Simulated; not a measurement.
# Br on Mg(0001), hcp start, 2x2 cell: work function, bands and core levels, part 4 of 4

Wanted: core-level shifts and unfolded surface bands for Br on Mg(0001), hcp start, 2x2 cell.

DFT, PBE, plane-wave PAW, default files, scalar-relativistic.

So far, work function, upper face (eV): step 2 (the clean face) 3.76; step 3 (relaxation) 4.17; step 4 (layer-resolved bands, DOS and potential) 4.17.

## 6. Z+1 stand-in on atom 2

System of this step: Mg15AlBr. The cell holds 17 atoms: 1 Br, 1 Al and 15 Mg. Cell: a = 6.380 Å, b = 6.380 Å, c = 24.535 Å, α = 90.0°, β = 90.0°, γ = 60.0°. It derives from Mg. Regions: ad, 1 atom (1 Br); L1, 4 atoms (1 Al and 3 Mg); L2, 4 atoms (4 Mg); L3, 4 atoms (4 Mg); rest, 4 atoms (4 Mg). Vacuum lies along c.

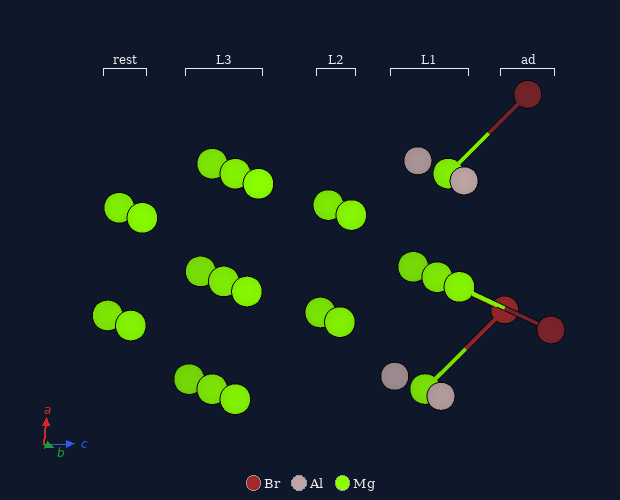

The cell of this step (bromine red, aluminium light grey, magnesium green). Some periodic images of atoms are drawn too.

An atom with a screened core hole acts much like the next element, so total energies with that element on different sites give core-level shifts.

Input file input.yaml:

```yaml
crystal:
  lattice:
    - [6.38, 0.0, 0.0]
    - [3.19, 5.5252420761, 0.0]
    - [0.0, 0.0, 24.535]
  atoms:
    - { symbol: Br, position: [0.3335544412, 0.3333280073, 0.7073042404] }
    - { symbol: Al, position: [8.53588e-05, -1.8288e-06, 0.6194898885] }
    - { symbol: Mg, position: [0.5064143037, -0.0127056924, 0.6268864744] }
    - { symbol: Mg, position: [-0.0126239842, 0.5063413474, 0.626885665] }
    - { symbol: Mg, position: [0.5064212731, 0.5063570307, 0.6268876968] }
    - { symbol: Mg, position: [0.8324044208, 0.3352379164, 0.5171810462] }
    - { symbol: Mg, position: [0.3333588825, 0.3333331708, 0.5207632844] }
    - { symbol: Mg, position: [0.8324096303, 0.8323849226, 0.5171827903] }
    - { symbol: Mg, position: [0.3352747274, 0.832373649, 0.5171781955] }
    - { symbol: Mg, position: [0.0, 0.0, 0.411453026] }
    - { symbol: Mg, position: [0.5, 0.0, 0.411453026] }
    - { symbol: Mg, position: [0.0, 0.5, 0.411453026] }
    - { symbol: Mg, position: [0.5, 0.5, 0.411453026] }
    - { symbol: Mg, position: [0.833333333, 0.333333333, 0.305685755] }
    - { symbol: Mg, position: [0.333333333, 0.333333333, 0.305685755] }
    - { symbol: Mg, position: [0.833333333, 0.833333333, 0.305685755] }
    - { symbol: Mg, position: [0.333333333, 0.833333333, 0.305685755] }
kpoints:
  mp_grid: { grid: [6, 6, 1] }
scf:
  occupations: { method: fermi_dirac, width: 0.05 }
  n_extra_bands: 16
hamiltonian:
  xc: pbe
  pseudopotentials: { kind: paw }
output:
  forces: true
  write_potential: true
  volumetric_format: []
efield:
  axis: 3
  dipole_correction: true
```

Command:

```bash
dft run input.yaml --threads 8 --pin off --max-ram 20480MiB --backend cpu --events-out ev --progress --plain --runs-dir out
```

Numbers of over 12 decimals in the logs are rounded to 6 here.

The program printed:

```text
[...]
Crystal: 17 atoms, lattice volume = 864.884 Å³
Basis set: ecut = 420 eV, 16929 PW (Γ), exchange–correlation on 90×90×360 points (8 copies of the dense FFT grid, shifted against one another)
Bands: 96, of which v1, the nominal top of the filled ones, is band 80 counted from 1 (79 counted from 0)
Symmetry: 1 space group operations
[...]
k-points: 20 of 36 (time reversal used)
[...]
SCF iter   1: F=—  HF=-32177.375111 eV  |F-HF|=—  |Δ(HF+E_count)|=         —  Δρ=1.69e-3  dr2=9.54e-1  ethr=1.77e-3  p=-0.151 e·Å  D=-3.15e-2 V/Å  ΔV_dip=0.77 eV  dr2_dipole=5.15e-1  V_vac-E_F(+/−)=4.52/3.75 eV  ⟨swp⟩=13.3  Hψ=10510  notcnv=0  defer=47
[...]
SCF iter   7: F=-32177.327637 eV  HF=-32177.327637 eV  |F-HF|=6.89e-9  |Δ(HF+E_count)|=   4.75e-7  Δρ=1.67e-6  dr2=5.86e-8  ethr=6.25e-11  p=-0.095 e·Å  D=-1.99e-2 V/Å  ΔV_dip=0.49 eV  dr2_dipole=1.45e-8  V_vac-E_F(+/−)=4.24/3.75 eV  ⟨swp⟩=24.1  Hψ=15351  notcnv=0
SCF 1 converged in 7 iterations: F = -32177.327637 eV  dr2 = 5.86e-8
[...]
SCF converged after 7 iterations
Free energy (F): -32177.327637 eV
[...]
Internal energy: -32177.271461 eV  (E = F + TS)
E sigma→0 (E₀):  -32177.299549 eV
Entropy (-TS):   -0.056176 eV (-3.304 meV/atom)
Fermi energy:    0.435220 eV
Dipole field:    D = -0.019861 V/Å  (p = -0.094926 e·Å, saw-weighted, corrected)
Work function:   Φ+ = 4.2363 eV   Φ− = 3.7489 eV
[...]
--- Forces (eV/Å), atoms counted from 1 ---
  atom   1  Br    -0.00097259     0.00001332    -0.15773905
  atom   2  Al     0.00000423    -0.00001234    -0.42185968
  atom   3  Mg     0.00011556     0.08192126     0.05341194
  atom   4  Mg     0.07115620    -0.04101675     0.05372506
  atom   5  Mg    -0.07071405    -0.04089482     0.05310576
  atom   6  Mg     0.00009366    -0.12284347     0.13501764
  atom   7  Mg    -0.00000458    -0.00001142    -0.03524820
  atom   8  Mg     0.10639811     0.06137575     0.13493874
  atom   9  Mg    -0.10638667     0.06147739     0.13515771
  atom  10  Mg     0.00000883     0.00000218     0.05072968
  atom  11  Mg     0.00017194     0.06446709     0.08497939
  atom  12  Mg     0.05588513    -0.03217453     0.08500530
  atom  13  Mg    -0.05576437    -0.03230336     0.08496353
  atom  14  Mg    -0.00005254     0.00724775    -0.07669995
  atom  15  Mg     0.00005744    -0.00000115    -0.02613145
  atom  16  Mg    -0.00627594    -0.00359202    -0.07667681
  atom  17  Mg     0.00627961    -0.00365481    -0.07672605
  max |Σ_I F_I| component: 4.64e-5 eV/Å
--- Band table (eV; the first three rows and the last of 20) ---
  k-point 0: bands = [... 76 lower, -0.9730, -0.7039, -0.6257, -0.6256, -0.1818, 0.1325, 0.6122, 0.6123, ... 12 higher]
  k-point 1: bands = [... 76 lower, -0.5966, -0.4606, -0.3264, -0.1038, 0.0787, 0.3527, 0.5870, 0.9842, ... 12 higher]
  k-point 2: bands = [... 76 lower, -0.5162, -0.1562, 0.1079, 0.4633, 0.6189, 1.0507, 1.3608, 1.4111, ... 12 higher]
  k-point 19: bands = [... 76 lower, -0.5961, -0.3278, 0.4507, 0.7052, 0.9786, 1.4099, 1.8541, 2.0137, ... 12 higher]
```

The job ended after 22 s (8 threads of Arm Neoverse V2, shared host; peak memory 3.6 GiB).

This step gave:

- free energy: -32177.3276 eV
- energy at zero smearing: -32177.2995 eV
- smearing term TS: 0.05618 eV
- Fermi energy: 0.4352 eV

## 7. Z+1 stand-in on atom 5

System of this step: Mg15AlBr. The cell holds 17 atoms: 1 Br, 15 Mg and 1 Al. Cell: a = 6.380 Å, b = 6.380 Å, c = 24.535 Å, α = 90.0°, β = 90.0°, γ = 60.0°. It derives from Mg. Regions: ad, 1 atom (1 Br); L1, 4 atoms (3 Mg and 1 Al); L2, 4 atoms (4 Mg); L3, 4 atoms (4 Mg); rest, 4 atoms (4 Mg). Vacuum lies along c.

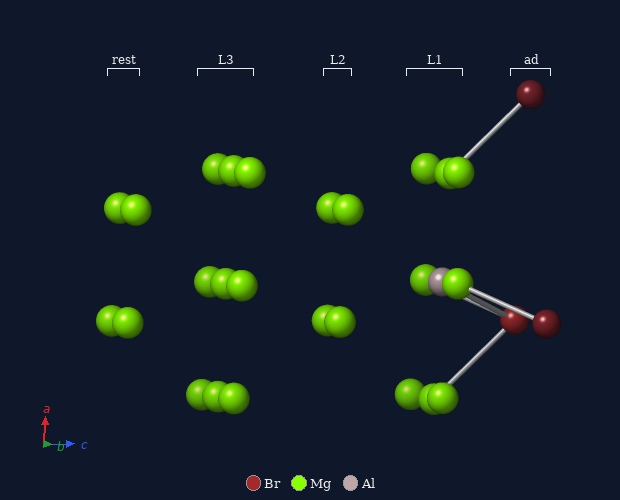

The cell of this step (bromine red, magnesium green, aluminium light grey). Some periodic images of atoms are drawn too.

The same swap on atom 5.

Changes to input.yaml since step 6:

```diff
@@ -7,6 +7,6 @@
     - { symbol: Br, position: [0.3335544412, 0.3333280073, 0.7073042404] }
-    - { symbol: Al, position: [8.53588e-05, -1.8288e-06, 0.6194898885] }
+    - { symbol: Mg, position: [8.53588e-05, -1.8288e-06, 0.6194898885] }
     - { symbol: Mg, position: [0.5064143037, -0.0127056924, 0.6268864744] }
     - { symbol: Mg, position: [-0.0126239842, 0.5063413474, 0.626885665] }
-    - { symbol: Mg, position: [0.5064212731, 0.5063570307, 0.6268876968] }
+    - { symbol: Al, position: [0.5064212731, 0.5063570307, 0.6268876968] }
     - { symbol: Mg, position: [0.8324044208, 0.3352379164, 0.5171810462] }
```

The program printed:

```text
[...]
Crystal: 17 atoms, lattice volume = 864.884 Å³
Basis set: ecut = 420 eV, 16929 PW (Γ), exchange–correlation on 90×90×360 points (8 copies of the dense FFT grid, shifted against one another)
Bands: 96, of which v1, the nominal top of the filled ones, is band 80 counted from 1 (79 counted from 0)
Symmetry: 1 space group operations
[...]
k-point 1: bands = [... 76 lower, -0.5692, -0.3716, -0.2526, -0.0259, 0.1832, 0.3677, 0.5724, 1.0229, ... 12 higher]
  k-point 2: bands = [... 76 lower, -0.4603, -0.0678, 0.1782, 0.4653, 0.6619, 1.1823, 1.3427, 1.4943, ... 12 higher]
  k-point 19: bands = [... 76 lower, -0.5663, -0.4269, 0.5670, 0.7794, 0.9835, 1.3541, 1.8591, 2.0575, ... 12 higher]
[key lines of the parts left out:]
SCF converged after 7 iterations
Free energy (F): -32176.917782 eV
Fermi energy:    0.468219 eV
Dipole field:    D = -0.016879 V/Å  (p = -0.080674 e·Å, saw-weighted, corrected)
Work function:   Φ+ = 4.1541 eV   Φ− = 3.7398 eV
```

It took 22 s on 8 threads; peak memory 3.6 GiB.

This step gave:

| Item | Value |
| --- | --- |
| free energy | -32176.9178 eV |
| energy at zero smearing | -32176.8873 eV |
| smearing term TS | 0.06088 eV |
| Fermi energy | 0.4682 eV |

## 8. Z+1 stand-in on atom 10

System of this step: Mg15AlBr. The cell holds 17 atoms: 1 Br, 15 Mg and 1 Al. Its edges and angles: a = 6.380 Å, b = 6.380 Å, c = 24.535 Å, α = 90.0°, β = 90.0°, γ = 60.0°. It derives from Mg. Regions: ad, 1 atom (1 Br); L1, 4 atoms (4 Mg); L2, 4 atoms (4 Mg); L3, 4 atoms (1 Al and 3 Mg); rest, 4 atoms (4 Mg). Vacuum lies along c.

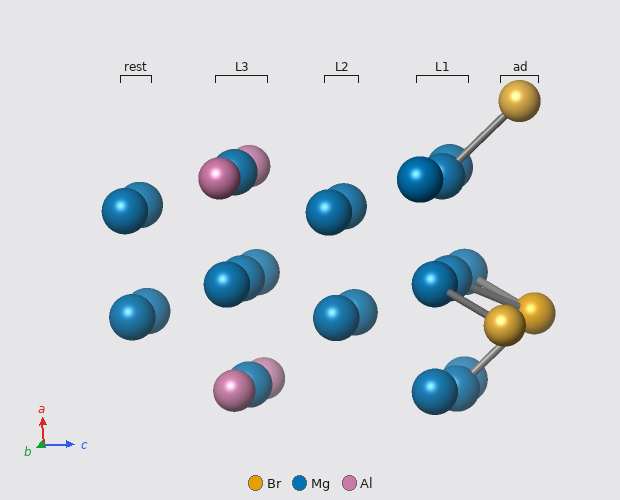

The cell of this step (bromine orange, magnesium blue, aluminium pink). Some periodic images of atoms are drawn too.

The same swap on atom 10.

Changes to input.yaml since step 7:

```diff
@@ -10,3 +10,3 @@
     - { symbol: Mg, position: [-0.0126239842, 0.5063413474, 0.626885665] }
-    - { symbol: Al, position: [0.5064212731, 0.5063570307, 0.6268876968] }
+    - { symbol: Mg, position: [0.5064212731, 0.5063570307, 0.6268876968] }
     - { symbol: Mg, position: [0.8324044208, 0.3352379164, 0.5171810462] }
@@ -15,3 +15,3 @@
     - { symbol: Mg, position: [0.3352747274, 0.832373649, 0.5171781955] }
-    - { symbol: Mg, position: [0.0, 0.0, 0.411453026] }
+    - { symbol: Al, position: [0.0, 0.0, 0.411453026] }
     - { symbol: Mg, position: [0.5, 0.0, 0.411453026] }
```

The program printed:

```text
[...]
Crystal: 17 atoms, lattice volume = 864.884 Å³
Basis set: ecut = 420 eV, 16929 PW (Γ), exchange–correlation on 90×90×360 points (8 copies of the dense FFT grid, shifted against one another)
Bands: 96, of which v1, the nominal top of the filled ones, is band 80 counted from 1 (79 counted from 0)
Symmetry: 1 space group operations
[...]
k-point 1: bands = [... 76 lower, -0.5943, -0.4105, -0.1986, -0.0286, 0.2700, 0.4356, 0.6250, 0.9747, ... 12 higher]
  k-point 2: bands = [... 76 lower, -0.3733, -0.0679, 0.1338, 0.4115, 0.4193, 1.1876, 1.4898, 1.4924, ... 12 higher]
  k-point 19: bands = [... 76 lower, -0.4614, -0.3341, 0.6278, 0.7109, 0.9514, 1.4824, 1.6523, 1.9339, ... 12 higher]
[key lines of the parts left out:]
SCF converged after 7 iterations
Free energy (F): -32177.302694 eV
Fermi energy:    0.451874 eV
Dipole field:    D = -0.016393 V/Å  (p = -0.078355 e·Å, saw-weighted, corrected)
Work function:   Φ+ = 4.1680 eV   Φ− = 3.7657 eV
```

Run time: 22 s. Hardware: 8 threads; peak memory 3.6 GiB.

This step gave:

```
free energy             : -32177.3027 eV
energy at zero smearing : -32177.2680 eV
smearing term TS        : 0.06932 eV
Fermi energy            : 0.4519 eV
```

## 9. Shifts from the Z+1 runs

An atom with a screened core hole acts like the next element, so the difference of two such total energies is the shift between the two sites; positive is more bound. Shifts count from the last listed atom of each element.

```tsv
atom	region	replaced by	shell meant	free energy (eV)	shift (eV)
Mg2	layer 1	Al	2p	-32177.328	-0.02
Mg5	layer 1	Al	2p	-32176.918	+0.38
Mg10	layer 3	Al	2p	-32177.303	+0.00
```

The stand-in's nearest image is 6.4 Å away. The method gives no absolute levels and the same shift for every shell of an atom.

## 10. Results

```json
{
  "work function": "4.17 eV (other face 3.77 eV)",
  "change from the clean face": "+0.42 eV",
  "Mg core shifts among the listed atoms, from the last listed one": "-0.02 to +0.38 eV"
}
```

In words: The Fermi level of Br on Mg(0001), hcp start, 2x2 cell lies 4.17 eV (other face 3.77 eV) below the vacuum, a change of +0.42 eV from the clean face. The sign fits the charge transfer: Br is more electronegative than the metal and draws charge outwards, a dipole that raises the barrier. No level with weight over 0.3 between −3.0 and 3.0 eV at the labelled points has over 60 % of its weight in the top region and under 6 % in the middle, the test used here for a surface state; levels near these limits can still be surface states of a thicker slab. After relaxation Br1 stands 2.02 Å above the top layer, bonded to 3 Mg atoms at 2.75 Å. The bare lower face differs from the lower face of the clean 1×1 slab by 0.01 eV, a measure of the error from mesh and slab. Core shifts by the Z+1 route: Mg -0.02 to +0.38 eV. Among the sites run, the most bound Mg 2p level is that of Mg5 (layer 1), bonded to 9 Mg and 1 Br; the least bound, 0.41 eV shallower, that of Mg2 (layer 1), bonded to 9 Mg. At 21.2 eV the valence spectrum has its highest listed peak within 10.8 eV at 4.4 eV (Br 4p). At 1486.7 eV the valence spectrum has its highest listed peak within 13 eV at 4.4 eV (Br 4p). The shell named is the one with most of the intensity, cross sections included, not always the one with most states there. In the main run, from 1486.7 eV towards hard X-rays the Br 4s share grows by 19 points, as its cross section falls more slowly with photon energy than those of the shells it gains on. The run has no spin polarisation and ends without a clear gap; with its odd electron count, a magnetic or distorted insulating state may lie lower. The slab's own atoms span 7.9 Å, so bulk bands appear as a few quantum-well levels, and states of the two faces can mix.

[Logs are printed without paths, hosts, clocks, repeated set-up lines and the standing remarks that a program may print on its own settings, such as how far it seeks lower states.]

[Hosts, paths, dates, database ids (printed as entryN), source tags and the programs' standing remarks are cut or masked in the printed files.]

[Maps of the electrostatic potential energy from the program leave out the sawtooth potential of an applied field or a dipole correction, so their vacuum need not be flat; work functions include it.]
